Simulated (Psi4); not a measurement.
# Single-point calculation of C$_{2}$H$_{4}$ClNSi

- system: C$_{2}$H$_{4}$ClNSi
- method: PBE/aug-cc-pVDZ, RKS (Psi4 1.11)

The geometry comes from this level: PBE0-D4/def2-TZVP.

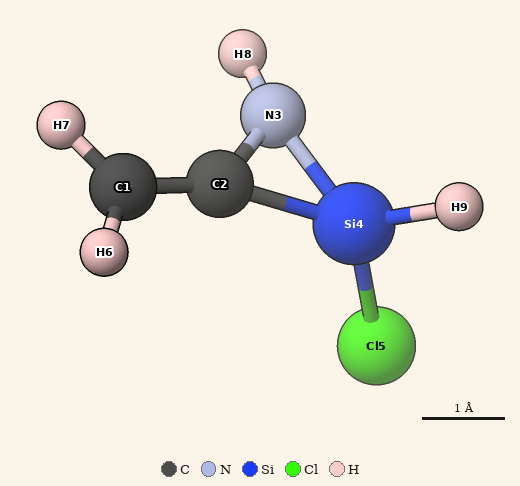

Fig. 1: The structure (ball-and-stick view, seen at a tilt; atoms are numbered from 1 in the order of the input).

The input (input.dat)
```
memory 1600 mb

molecule {
  0 1
  C      1.494300     0.025300    -0.901400
  C      0.410500    -0.015700    -0.140600
  N     -0.518700    -0.991600     0.266000
  Si    -0.986000     0.514300     0.868100
  Cl    -2.578600     1.505600     0.077200
  H      2.026300     0.956200    -1.039600
  H      1.874500    -0.859200    -1.402600
  H     -0.640800    -1.934400    -0.065200
  H     -0.993100     0.753400     2.321100
  symmetry c1
}

set {
  basis       aug-cc-pVDZ
  scf_type    df
  level_shift 0.5
}

result = energy('pbe')
print_variables()
```

Machine: 1 thread of Intel Xeon (Granite Rapids), 64 GiB of memory available, shared host.

Command:
```bash
psi4 input.dat output.dat -n 1
```

Log
```
Psi4 1.11 release

   => Loading Basis Set <=

    Name: AUG-CC-PVDZ
    Role: ORBITAL
    Keyword: BASIS

         ---------------------------------------------------------
                                   SCF
                              RKS Reference
                        1 Threads,   1525 MiB Core
         ---------------------------------------------------------

  ==> Geometry <==

    Molecular point group: c1
    Full point group: C1

    Geometry (in Angstrom), charge = 0, multiplicity = 1:

       Center              X                  Y                   Z               Mass
    ------------   -----------------  -----------------  -----------------  -----------------
         C            2.445690199217    -0.471697820370    -1.073046017447    12.000000000000
         C            1.361890199217    -0.512697820370    -0.312246017447    12.000000000000
         N            0.432690199217    -1.488597820370     0.094353982553    14.003074004430
         SI          -0.034609800783     0.017302179630     0.696453982553    27.976926534650
         CL          -1.627209800783     1.008602179630    -0.094446017447    34.968852682000
         H            2.977690199217     0.459202179630    -1.211246017447     1.007825032230
         H            2.825890199217    -1.356197820370    -1.574246017447     1.007825032230
         H            0.310590199217    -2.431397820370    -0.236846017447     1.007825032230
         H           -0.041709800783     0.256402179630     2.149453982553     1.007825032230

  Running in c1 symmetry.

  Rotational constants: A =      0.26606  B =      0.06027  C =      0.05507 [cm^-1]
  Rotational constants: A =   7976.35246  B =   1806.88119  C =   1651.09569 [MHz]
  Nuclear repulsion =  260.606439386627017

  Charge       = 0
  Multiplicity = 1
  Electrons    = 54
  Nalpha       = 27
  Nbeta        = 27

  ==> Algorithm <==

  SCF Algorithm Type is DF.
  DIIS enabled.
  MOM disabled.
  Fractional occupation disabled.
  Guess Type is SAD.
  Energy threshold   = 1.00e-06
  Density threshold  = 1.00e-06
  Integral threshold = 1.00e-12

  ==> Primary Basis <==

  Basis Set: AUG-CC-PVDZ
    Blend: AUG-CC-PVDZ
    Number of shells: 69
    Number of basis functions: 159
    Number of Cartesian functions: 169
    Spherical Harmonics?: true
    Max angular momentum: 2

  ==> DFT Potential <==

   => LibXC <=

    Version 7.1.2

   => Composite Functional: PBE <=

    PBE GGA Exchange-Correlation Functional

    Deriv               =              1
    GGA                 =           TRUE
    Meta                =          FALSE

    Exchange Hybrid     =          FALSE
    MP2 Hybrid          =          FALSE

   => Exchange Functionals <=

    1.0000     XC_GGA_X_PBE

   => Correlation Functionals <=

    1.0000     XC_GGA_C_PBE

   => LibXC Density Thresholds  <==

    XC_GGA_C_PBE:  1.00E-12
    XC_GGA_X_PBE:  1.00E-15

   => Molecular Quadrature <=

    Radial Scheme          =       TREUTLER
    Pruning Scheme         =           NONE
    Nuclear Scheme         =       TREUTLER

    Blocking Scheme        =         OCTREE
    BS radius alpha        =              1
    Pruning alpha          =              1
    Radial Points          =             75
    Spherical Points       =            302
    Total Points           =         195703
    Total Blocks           =           1503
    Max Points             =            256
    Max Functions          =            159
    Weights Tolerance      =       1.00E-15

   => Loading Basis Set <=

    Name: (AUG-CC-PVDZ AUX)
    Role: JKFIT
    Keyword: DF_BASIS_SCF

  ==> Integral Setup <==

  DFHelper Memory: AOs need 0.128 GiB; user supplied 0.313 GiB.
  SCF_SUBTYPE=INCORE selected. In-core MEM_DF algorithm will be used.
  Using in-core AOs.

  ==> MemDFJK: Density-Fitted J/K Matrices <==

    J tasked:                   Yes
    K tasked:                    No
    wK tasked:                   No
    Memory [MiB]:               320
    Algorithm:                 Core
    Schwarz Cutoff:           1E-12
    Mask sparsity (%):       0.3560
    Fitting Condition:        1E-10

   => Auxiliary Basis Set <=

  Basis Set: (AUG-CC-PVDZ AUX)
    Blend: AUG-CC-PVDZ-JKFIT
    Number of shells: 212
    Number of basis functions: 642
    Number of Cartesian functions: 743
    Spherical Harmonics?: true
    Max angular momentum: 3

  Cached 100.0% of DFT collocation blocks in 0.805 [GiB].

  Minimum eigenvalue in the overlap matrix is 2.0486242491E-05.
  Reciprocal condition number of the overlap matrix is 1.9342214679E-06.
    Using symmetric orthogonalization.

  ==> Pre-Iterations <==

  SCF Guess: Superposition of Atomic Densities via on-the-fly atomic UHF (no occupation information).

   -------------------------
    Irrep   Nso     Nmo
   -------------------------
     A        159     159
   -------------------------
    Total     159     159
   -------------------------

  ==> Iterations <==

                           Total Energy        Delta E     RMS |[F,P]|

   @DF-RKS iter SAD:  -882.31878698608773   -8.82319e+02   0.00000e+00
   @DF-RKS iter   1:  -881.88757069548001    4.31216e-01   6.87421e-03 DIIS/ADIIS
   @DF-RKS iter   2:  -876.74540462391712    5.14217e+00   1.71451e-02 DIIS/ADIIS/SHIFT
   @DF-RKS iter   3:  -879.98364711766624   -3.23824e+00   1.07839e-02 DIIS/ADIIS/SHIFT
   @DF-RKS iter   4:  -881.19933161881136   -1.21568e+00   7.00495e-03 DIIS/ADIIS
   @DF-RKS iter   5:  -882.49740794417164   -1.29808e+00   1.78022e-03 DIIS/ADIIS
   @DF-RKS iter   6:  -882.55507325546478   -5.76653e-02   8.49220e-04 DIIS/ADIIS
   @DF-RKS iter   7:  -882.56309600831605   -8.02275e-03   4.50246e-04 DIIS/ADIIS
   @DF-RKS iter   8:  -882.56547341165731   -2.37740e-03   1.88547e-04 DIIS/ADIIS
   @DF-RKS iter   9:  -882.56587479033499   -4.01379e-04   6.40753e-05 DIIS
   @DF-RKS iter  10:  -882.56592979276968   -5.50024e-05   2.27112e-05 DIIS
   @DF-RKS iter  11:  -882.56593697225799   -7.17949e-06   5.56565e-06 DIIS
   @DF-RKS iter  12:  -882.56593743604833   -4.63790e-07   1.45794e-06 DIIS
   @DF-RKS iter  13:  -882.56593747106263   -3.50143e-08   3.54979e-07 DIIS
  Energy and wave function converged.

  ==> Post-Iterations <==

   Electrons on quadrature grid:
      Ntotal   =   53.9999968216 ; deviation = -3.178e-06

    Orbital Energies [Eh]
    ---------------------

    Doubly Occupied:

       1A   -100.689599     2A    -65.497383     3A    -14.020362
       4A     -9.933484     5A     -9.876199     6A     -9.190490
       7A     -7.012157     8A     -7.005604     9A     -7.004880
      10A     -5.122475    11A     -3.536203    12A     -3.533814
      13A     -3.531930    14A     -0.859985    15A     -0.770514
      16A     -0.659589    17A     -0.574546    18A     -0.472608
      19A     -0.428024    20A     -0.392273    21A     -0.380252
      22A     -0.342683    23A     -0.318857    24A     -0.312972
      25A     -0.298042    26A     -0.258579    27A     -0.192084

    Virtual:

      28A     -0.045572    29A     -0.034309    30A     -0.021691
      31A     -0.010510    32A      0.001576    33A      0.008954
      34A      0.019820    35A      0.032080    36A      0.036960
      37A      0.040244    38A      0.055144    39A      0.059830
      40A      0.070583    41A      0.079188    42A      0.080270
      43A      0.089485    44A      0.099004    45A      0.104940
      46A      0.109297    47A      0.118634    48A      0.120884
      49A      0.126706    50A      0.132327    51A      0.140979
      52A      0.145225    53A      0.150637    54A      0.157414
      55A      0.177481    56A      0.192710    57A      0.199253
      58A      0.199971    59A      0.209475    60A      0.233226
      61A      0.240811    62A      0.258522    63A      0.262420
      64A      0.280331    65A      0.285996    66A      0.297662
      67A      0.317963    68A      0.329843    69A      0.340553
      70A      0.356675    71A      0.359948    72A      0.362883
      73A      0.375289    74A      0.394429    75A      0.396912
      76A      0.404549    77A      0.409084    78A      0.416332
      79A      0.429017    80A      0.442184    81A      0.466365
      82A      0.468184    83A      0.478637    84A      0.488430
      85A      0.494284    86A      0.505633    87A      0.516798
      88A      0.532350    89A      0.536031    90A      0.540152
      91A      0.577911    92A      0.587853    93A      0.616114
      94A      0.625277    95A      0.640013    96A      0.669811
      97A      0.675039    98A      0.688564    99A      0.699934
     100A      0.726219   101A      0.731014   102A      0.732661
     103A      0.773330   104A      0.786575   105A      0.852986
     106A      0.863399   107A      0.889138   108A      0.900368
     109A      0.911717   110A      0.936335   111A      0.964772
     112A      0.988209   113A      1.017535   114A      1.044497
     115A      1.094546   116A      1.132858   117A      1.138311
     118A      1.151582   119A      1.178655   120A      1.200220
     121A      1.212929   122A      1.221054   123A      1.235175
     124A      1.284559   125A      1.329590   126A      1.355663
     127A      1.368756   128A      1.390040   129A      1.457546
     130A      1.501520   131A      1.530113   132A      1.555454
     133A      1.612289   134A      1.650388   135A      1.660369
     136A      1.691340   137A      1.707849   138A      1.744641
     139A      1.856839   140A      1.866535   141A      1.880858
     142A      1.931000   143A      1.977010   144A      1.986478
     145A      2.010066   146A      2.053531   147A      2.115160
     148A      2.187393   149A      2.261132   150A      2.294244
     151A      2.340821   152A      2.371259   153A      2.416734
     154A      2.476651   155A      2.588459   156A      2.726487
     157A      2.868339   158A      2.988461   159A      3.242856

    Final Occupation by Irrep:
              A
    DOCC [    27 ]
    NA   [    27 ]
    NB   [    27 ]

  @DF-RKS Final Energy:  -882.56593747106263

   => Energetics <=

    Nuclear Repulsion Energy =            260.6064393866270166
    One-Electron Energy =               -1733.6842077442181562
    Two-Electron Energy =                 658.4641053274666547
    DFT Exchange-Correlation Energy =     -67.9522744409381687
    Empirical Dispersion Energy =           0.0000000000000000
    VV10 Nonlocal Energy =                  0.0000000000000000
    Total Energy =                       -882.5659374710626253

Computation Completed

Properties will be evaluated at   0.000000,   0.000000,   0.000000 [a0]

Properties computed using the SCF density matrix

 Multipole Moments:

 ------------------------------------------------------------------------------------
     Multipole            Electronic (a.u.)      Nuclear  (a.u.)        Total (a.u.)
 ------------------------------------------------------------------------------------

 L = 1.  Multiply by 2.5417464519 to convert [e a0] to [Debye]
 Dipole X            :         -7.3186022            7.1803371           -0.1382651
 Dipole Y            :          3.3530215           -3.7985050           -0.4454835
 Dipole Z            :          0.9894931           -0.7169336            0.2725594
 Magnitude           :                                                    0.5402420

 ------------------------------------------------------------------------------------

	total time  =         11 seconds =       0.18 minutes

  Variable Map:
  ----------------------------------------------------------------------------
  "CURRENT ENERGY"              =>    -882.565937471063
  "CURRENT REFERENCE ENERGY"    =>    -882.565937471063
  "DD SOLVATION ENERGY"         =>       0.000000000000
  "DFT FUNCTIONAL TOTAL ENERGY" =>    -882.565937471063
  "DFT TOTAL ENERGY"            =>    -882.565937471063
  "DFT VV10 ENERGY"             =>       0.000000000000
  "DFT XC ENERGY"               =>     -67.952274440938
  "GRID ELECTRONS ALPHA"        =>      26.999998410791
  "GRID ELECTRONS BETA"         =>      26.999998410791
  "GRID ELECTRONS TOTAL"        =>      53.999996821581
  "NUCLEAR REPULSION ENERGY"    =>     260.606439386627
  "ONE-ELECTRON ENERGY"         =>   -1733.684207744218
  "PCM POLARIZATION ENERGY"     =>       0.000000000000
  "PE ENERGY"                   =>       0.000000000000
  "SCF ITERATION ENERGY"        =>    -882.565937471063
  "SCF ITERATIONS"              =>      13.000000000000
  "SCF TOTAL ENERGY"            =>    -882.565937471063
  "TWO-ELECTRON ENERGY"         =>     658.464105327467
  "XC GRID RADIAL POINTS"       =>      75.000000000000
  "XC GRID SPHERICAL POINTS"    =>     302.000000000000
  "XC GRID TOTAL POINTS"        =>  195703.000000000000

  Array Variable Map:
  ----------------------------------------------------------------------------
  "CURRENT DIPOLE"              =>      -0.138265111797 ... 0.272559443664 1 by 3
  "SCF DIPOLE"                  =>      -0.138265111797 ... 0.272559443664 1 by 3
  "SCF TOTAL ENERGIES"          =>    -882.318786986088 ... -882.565937471063 1 by 14

    Psi4 run time: 0:00:11.56
```

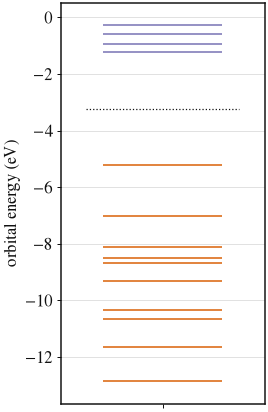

Fig. 2: Orbital energies near the frontier; the dotted line parts filled from empty levels, and levels within 0.02 eV of each other stand side by side. Highest filled −5.23 eV, lowest empty −1.24 eV, 3.99 eV apart.

Results in brief

| quantity | value |
| --- | --- |
| outcome | converged |
| total energy | −882.565937 hartree |
| basis functions | 159 |
| HOMO | −5.23 eV |
| LUMO | −1.24 eV |
| dipole moment | 1.37 D |
| wall time | 13 s |
| peak memory | 1.2 GiB |
